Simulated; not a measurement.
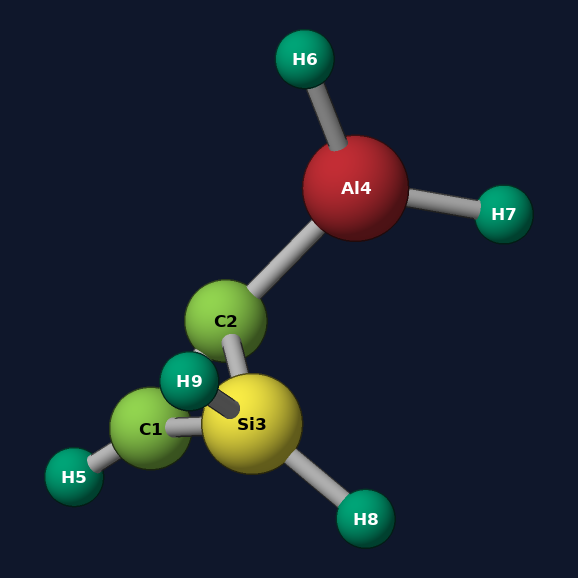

The questions are on Mulliken charges. The geometry was computed by an optimisation with PBE0-D4/def2-TZVP. No frequency run is at hand to confirm it as a minimum. Properties computed with RKS PBE0-D4/def2-TZVP.

Question: Which atom carries the highest charge (most positive or least negative)?

Answer: Al4 (0.32 e).

Question: And the lowest?

Answer: C1 (−0.23 e).

Give the Mulliken charges atom by atom.

| atom | value (e) |
| --- | --- |
| C1 | −0.23 |
| C2 | −0.16 |
| Si3 | 0.09 |
| Al4 | 0.32 |
| H5 | 0.16 |
| H6 | −0.10 |
| H7 | −0.10 |
| H8 | 0.01 |
| H9 | 0.01 |

Mulliken values depend strongly on the basis set and can even reverse the polarity of a bond.

Time and hardware: the PBE0-D4/def2-TZVP run behind this (9 atoms in its input) needed 24 s of wall time on 2 threads of Intel Xeon Platinum 8559C. The host was shared, and the program was a development build.
